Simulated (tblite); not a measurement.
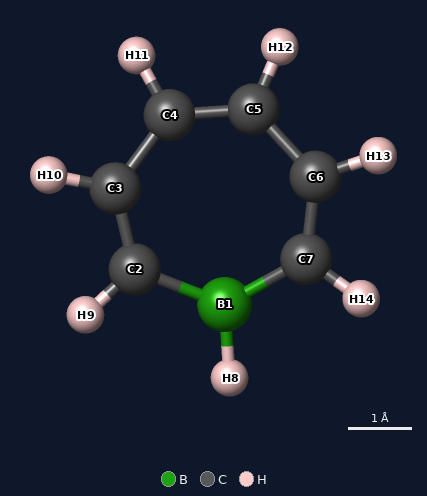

Fig. 1: The structure as given in the input (ball-and-stick view, seen on its broad side; atoms are numbered from 1 in the order of the input).

# Geometry relaxation of C6H7B

C6H7B, SMILES B1C=CC=CC=C1, computed with GFN2-xTB geometry optimisation, gas phase (tblite 0.8.0).

Input file:
```
{"job": {"xc": "GFN2-xTB", "basis": "xTB", "kind": "relax"}, "charge": 0, "multiplicity": 1}
B     -0.043400     1.642400     0.205700
C     -1.389400     0.937400    -0.168700
C     -1.579500    -0.385100    -0.223600
C     -0.644600    -1.457200     0.101900
C      0.692400    -1.434700     0.197600
C      1.614500    -0.306000    -0.038200
C      1.347400     1.000800     0.000200
H     -0.079600     2.827000     0.309000
H     -2.220900     1.582800    -0.353000
H     -2.599200    -0.703200    -0.464600
H     -1.108600    -2.435800     0.255900
H      1.176100    -2.382900     0.395600
H      2.656300    -0.575900    -0.145400
H      2.177700     1.689700    -0.094400
```

The first line tells a small driver script what to run in tblite; the rest is the geometry in Å.

Run on 1 CPU thread, shared host.

Launch command:
```bash
OMP_NUM_THREADS=1 python <driver script> task.json out
```

What the program printed:
```
step      E/eV     max force
  0    -477.94274    2.088
  1    -478.08294    0.797
  2    -478.11527    0.550
  3    -478.14782    0.316
  4    -478.16042    0.262
  5    -478.16449    0.143
  6    -478.16745    0.164
  7    -478.17164    0.167
  8    -478.17473    0.148
  9    -478.17617    0.098
 10    -478.17698    0.088
 11    -478.17788    0.102
 12    -478.17926    0.115
 13    -478.18107    0.139
 14    -478.18288    0.112
 15    -478.18428    0.079
 16    -478.18537    0.096
 17    -478.18635    0.097
 18    -478.18723    0.089
 19    -478.18799    0.068
 20    -478.18876    0.078
 21    -478.18975    0.085
 22    -478.19099    0.079
 23    -478.19225    0.079
 24    -478.19332    0.081
 25    -478.19438    0.097
 26    -478.19576    0.117
 27    -478.19766    0.125
 28    -478.20002    0.147
 29    -478.20271    0.168
 30    -478.20529    0.140
 31    -478.20703    0.089
 32    -478.20808    0.071
 33    -478.20886    0.074
 34    -478.20949    0.073
 35    -478.21008    0.058
 36    -478.21058    0.054
 37    -478.21083    0.035
 38    -478.21091    0.019
 39    -478.21094    0.014
 40    -478.21097    0.013
 41    -478.21101    0.010
 42    -478.21103    0.010
 43    -478.21104    0.005
 44    -478.21104    0.004
 45    -478.21104    0.003
 46    -478.21105    0.004
 47    -478.21105    0.004
 48    -478.21105    0.003
 49    -478.21105    0.002
```

Trajectory as extended XYZ (Å, eV, eV/Å), 8 of the 12 frames kept, from step=0 to step=49:
```
14
Properties=species:S:1:pos:R:3:forces:R:3 step=0 energy=-477.94274
B    -0.0434    1.6424    0.2057   -0.3300   0.3860  -0.9100
C    -1.3894    0.9374   -0.1687    1.8220   0.7060   0.7350
C    -1.5795   -0.3851   -0.2236   -0.1080  -1.3880   0.2000
C    -0.6446   -1.4572    0.1019   -1.3620   0.5270  -0.2810
C     0.6924   -1.4347    0.1976    1.4630   1.3130  -0.4770
C     1.6145   -0.3060   -0.0382   -0.4460  -1.8140   0.4870
C     1.3474    1.0008    0.0002   -1.1970   0.8860   0.3670
H    -0.0796    2.8270    0.3090   -0.0060  -0.2800   0.2650
H    -2.2209    1.5828   -0.3530   -0.4690   0.1320  -0.2060
H    -2.5992   -0.7032   -0.4646    0.2900  -0.3250   0.0520
H    -1.1086   -2.4358    0.2559   -0.0220   0.3160  -0.0840
H     1.1761   -2.3829    0.3956    0.1290   0.0640   0.0140
H     2.6563   -0.5759   -0.1454    0.1000  -0.4120  -0.0600
H     2.1777    1.6897   -0.0944    0.1370  -0.1110  -0.1020
14
Properties=species:S:1:pos:R:3:forces:R:3 step=8 energy=-478.17473
B    -0.0463    1.6922    0.1322   -0.0220   0.1010  -0.0050
C    -1.3482    0.9464   -0.1534    0.0640   0.0000   0.0140
C    -1.5683   -0.3962   -0.1977    0.0300   0.0660   0.0000
C    -0.6557   -1.4365    0.0944    0.0600  -0.0050   0.0110
C     0.7047   -1.4046    0.1794   -0.0800  -0.0300  -0.0350
C     1.5967   -0.3241   -0.0088   -0.0250   0.0830   0.0350
C     1.3121    1.0070    0.0052   -0.0750  -0.0180  -0.0010
H    -0.0861    2.8548    0.3432    0.0080  -0.1430  -0.0390
H    -2.2251    1.5519   -0.3598   -0.0480   0.0130  -0.0260
H    -2.5679   -0.7480   -0.4353   -0.0650   0.0150   0.0660
H    -1.1124   -2.4098    0.2276   -0.0170  -0.0630  -0.0320
H     1.1858   -2.3564    0.3692    0.0260  -0.0650  -0.0260
H     2.6326   -0.6295   -0.1202    0.0660   0.0170   0.0610
H     2.1776    1.6524   -0.0982    0.0770   0.0290  -0.0230
14
Properties=species:S:1:pos:R:3:forces:R:3 step=13 energy=-478.18107
B    -0.0469    1.7007    0.1165    0.0260  -0.0800   0.0000
C    -1.3467    0.9524   -0.1572   -0.0340  -0.0650  -0.0370
C    -1.5641   -0.3912   -0.1890   -0.0440  -0.0700   0.0530
C    -0.6557   -1.4413    0.0918   -0.0160  -0.0060  -0.0550
C     0.7045   -1.4112    0.1703    0.0420   0.0330   0.0330
C     1.5921   -0.3185    0.0057    0.0270  -0.0970  -0.0200
C     1.3101    1.0133    0.0002    0.0570  -0.0470  -0.0080
H    -0.0860    2.8491    0.3385   -0.0030   0.1370  -0.0210
H    -2.2331    1.5467   -0.3672    0.0300   0.0160   0.0170
H    -2.5729   -0.7408   -0.3979   -0.0100   0.0270   0.0340
H    -1.1159   -2.4193    0.2065    0.0280   0.0590  -0.0250
H     1.1921   -2.3662    0.3481   -0.0320   0.0530  -0.0440
H     2.6334   -0.6222   -0.0843   -0.0090   0.0380   0.0550
H     2.1884    1.6479   -0.1044   -0.0630   0.0030   0.0170
14
Properties=species:S:1:pos:R:3:forces:R:3 step=22 energy=-478.19099
B    -0.0446    1.6986    0.0846    0.0180  -0.0410  -0.0490
C    -1.3488    0.9492   -0.1607   -0.0410  -0.0340   0.0020
C    -1.5797   -0.3931   -0.1628    0.0210  -0.0490   0.0560
C    -0.6558   -1.4399    0.0702    0.0180  -0.0230  -0.0440
C     0.7071   -1.4092    0.1484    0.0010  -0.0050   0.0230
C     1.6039   -0.3201    0.0304   -0.0310  -0.0440   0.0080
C     1.3128    1.0104   -0.0025    0.0550  -0.0400   0.0290
H    -0.0820    2.8561    0.2788   -0.0010   0.0450  -0.0410
H    -2.2298    1.5524   -0.3566   -0.0650   0.0190   0.0330
H    -2.6015   -0.7394   -0.3111    0.0560   0.0380  -0.0210
H    -1.1028   -2.4264    0.1533   -0.0030   0.0410   0.0000
H     1.1862   -2.3735    0.2917   -0.0050   0.0380  -0.0140
H     2.6510   -0.6195    0.0052   -0.0640   0.0420  -0.0200
H     2.1834    1.6537   -0.0910    0.0430   0.0130   0.0380
14
Properties=species:S:1:pos:R:3:forces:R:3 step=26 energy=-478.19576
B    -0.0416    1.6930    0.0470   -0.0120   0.0630   0.0100
C    -1.3599    0.9487   -0.1543    0.0600   0.0380  -0.0060
C    -1.5861   -0.3946   -0.1391   -0.0040   0.0510  -0.0240
C    -0.6533   -1.4395    0.0505   -0.0200   0.0080   0.0180
C     0.7078   -1.4079    0.1317   -0.0010  -0.0100   0.0160
C     1.6073   -0.3213    0.0515    0.0080   0.0450  -0.0140
C     1.3233    1.0099    0.0067   -0.0670   0.0420  -0.0050
H    -0.0777    2.8597    0.2068    0.0040  -0.0210  -0.0670
H    -2.2439    1.5605   -0.3280    0.0190  -0.0950   0.0650
H    -2.6076   -0.7440   -0.2591   -0.0410   0.0140  -0.0240
H    -1.0934   -2.4277    0.1151   -0.0480  -0.0350  -0.0040
H     1.1820   -2.3749    0.2510    0.0500  -0.0370   0.0020
H     2.6501   -0.6245    0.0569    0.0560   0.0220  -0.0230
H     2.1922    1.6620   -0.0588   -0.0040  -0.0840   0.0540
14
Properties=species:S:1:pos:R:3:forces:R:3 step=35 energy=-478.21008
B    -0.0369    1.7043   -0.0371   -0.0060   0.0120   0.0040
C    -1.3614    0.9490   -0.1228    0.0210   0.0400   0.0000
C    -1.5887   -0.3947   -0.1007    0.0010   0.0360   0.0450
C    -0.6516   -1.4459    0.0128   -0.0110   0.0000  -0.0470
C     0.7112   -1.4147    0.0903    0.0000  -0.0050   0.0140
C     1.6055   -0.3212    0.0927   -0.0090   0.0250  -0.0030
C     1.3212    1.0106    0.0404   -0.0260   0.0400   0.0110
H    -0.0644    2.8827   -0.0335    0.0030  -0.0520  -0.0130
H    -2.2671    1.5458   -0.2093    0.0380  -0.0030   0.0010
H    -2.6204   -0.7330   -0.1608    0.0080  -0.0180  -0.0150
H    -1.0944   -2.4356    0.0268   -0.0040  -0.0310   0.0100
H     1.1926   -2.3835    0.1621    0.0130  -0.0310   0.0000
H     2.6513   -0.6122    0.1524    0.0020  -0.0170  -0.0020
H     2.2023    1.6480    0.0647   -0.0300   0.0040  -0.0060
14
Properties=species:S:1:pos:R:3:forces:R:3 step=40 energy=-478.21097
B    -0.0361    1.7053   -0.0512   -0.0010  -0.0100   0.0020
C    -1.3602    0.9506   -0.1144   -0.0010  -0.0090  -0.0020
C    -1.5883   -0.3932   -0.0896    0.0030  -0.0040   0.0030
C    -0.6513   -1.4474    0.0018    0.0010   0.0010   0.0070
C     0.7117   -1.4163    0.0819   -0.0020   0.0000   0.0120
C     1.6036   -0.3202    0.1011   -0.0020  -0.0030   0.0020
C     1.3188    1.0120    0.0488    0.0010  -0.0090   0.0000
H    -0.0614    2.8810   -0.0812    0.0000   0.0030  -0.0010
H    -2.2650    1.5485   -0.1885    0.0010   0.0040   0.0000
H    -2.6201   -0.7332   -0.1432    0.0070   0.0030  -0.0010
H    -1.0928   -2.4389    0.0108   -0.0040   0.0080  -0.0080
H     1.1938   -2.3866    0.1454    0.0040   0.0080  -0.0090
H     2.6490   -0.6126    0.1706   -0.0070   0.0030   0.0000
H     2.1976    1.6508    0.0854    0.0000   0.0040  -0.0050
14
Properties=species:S:1:pos:R:3:forces:R:3 step=49 energy=-478.21105
B    -0.0360    1.7046   -0.0537    0.0000   0.0000   0.0010
C    -1.3603    0.9503   -0.1128    0.0000   0.0000  -0.0010
C    -1.5883   -0.3933   -0.0863    0.0000   0.0000   0.0010
C    -0.6513   -1.4476    0.0015    0.0000   0.0010   0.0000
C     0.7116   -1.4163    0.0822    0.0000   0.0000   0.0000
C     1.6033   -0.3202    0.1047    0.0000   0.0000   0.0020
C     1.3188    1.0117    0.0501    0.0000   0.0000  -0.0010
H    -0.0607    2.8803   -0.0896    0.0000   0.0010   0.0000
H    -2.2647    1.5489   -0.1863    0.0000  -0.0010   0.0010
H    -2.6200   -0.7331   -0.1383    0.0000   0.0000  -0.0010
H    -1.0937   -2.4385    0.0044    0.0020   0.0000  -0.0010
H     1.1953   -2.3861    0.1391   -0.0020  -0.0010   0.0000
H     2.6483   -0.6125    0.1765   -0.0010   0.0000   0.0000
H     2.1971    1.6513    0.0862    0.0000   0.0000  -0.0010
```

Key numbers:

| quantity | value |
| --- | --- |
| outcome | converged |
| total energy | −478.2111 eV |
| peak memory | 0.18 GiB |

Run time: the GFN2-xTB geometry optimisation behind this (14 atoms in its input) took 0.21 s (wall time) on one thread of Arm Neoverse V2. The machine was shared with other jobs, which can slow a run.
